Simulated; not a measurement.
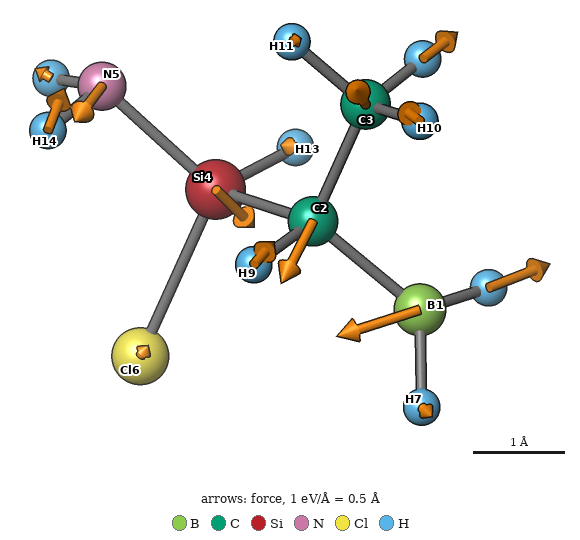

Starting geometry of C2H9BClNSi with the computed forces as orange arrows. Style: ball-and-stick. Shown at a tilt.

The run was meant to prepare an end point of a later path (inversion) calculation, from a guessed geometry; whether the relaxed structure still is that end point isn't judged here.

All numbers below come from RKS PBE/def2-SVP.

Input file:
```yaml
crystal:
  periodic: [false, false, false]
  atoms:
    - { symbol: B, position_ang: [-1.3574, -0.5102, 1.4469] }
    - { symbol: C, position_ang: [-0.0473, -0.0513, 0.7192] }
    - { symbol: C, position_ang: [0.8857, -1.2332, 0.6438] }
    - { symbol: Si, position_ang: [-0.3448, 0.6044, -1.0074] }
    - { symbol: "N", position_ang: [1.1094, 1.0351, -1.8405] }
    - { symbol: Cl, position_ang: [-1.6602, 2.2939, -0.8845] }
    - { symbol: H, position_ang: [-1.7202, 0.0857, 2.4279] }
    - { symbol: H, position_ang: [-2.041, -1.3067, 0.9745] }
    - { symbol: H, position_ang: [0.4319, 0.7881, 1.3448] }
    - { symbol: H, position_ang: [1.1471, -1.5997, 1.7059] }
    - { symbol: H, position_ang: [1.8662, -0.9238, 0.2097] }
    - { symbol: H, position_ang: [0.5037, -2.0616, 0.0817] }
    - { symbol: H, position_ang: [-1.1444, -0.4294, -1.7962] }
    - { symbol: H, position_ang: [1.5057, 1.83, -1.2498] }
    - { symbol: H, position_ang: [0.8438, 1.4279, -2.7468] }
basis:
  gaussian: { orbitals: def2-SVP }
hamiltonian:
  xc: pbe
relax:
  f_tol: 0.015
  max_steps: 40
```

Launched with:
```bash
dft run input.yaml --threads 2 --pin off --max-ram 3072MiB --backend cpu --events-out ev --progress --plain --runs-dir out
```

Question: What follows when this structure is relaxed?

Answer: It isn't relaxed: the largest force vector, on C3, is 2.72 eV/Å. The final displacements have little in common with the starting forces (cosine between the two patterns 0.12). H7 moves most after the best rigid fit: 0.57 Å. By element the largest moves are H 0.57 Å, Cl 0.56 Å, N 0.33 Å, B 0.23 Å, C 0.14 Å, Si 0.08 Å. Some distances before and after: B1–H8 1.151 → 1.222 Å, N5–H14 1.067 → 1.024 Å, C2–C3 1.508 → 1.546 Å, C3–H12 1.072 → 1.109 Å. Bond angles that change, for instance: Si4–N5–H14 103.4° → 119.4°, Si4–N5–H15 107.7° → 118.3°, B1–C2–C3 108.1° → 117.9°. Among other motions, groups turn about B1–C2 by about 20°, C2–Si4 by about 20°. After 18 accepted moves (21 points after the start) the energy has fallen by 47.5 kJ/mol. Largest force component: 2 eV/Å at the start, 0.013 eV/Å at the end. The line search rejected the trial steps at points 3, 8, 18 of the run, counted from 0. Cost: 87 s on 2 threads of Arm Neoverse V1, on a shared host, peak memory 0.19 GiB.
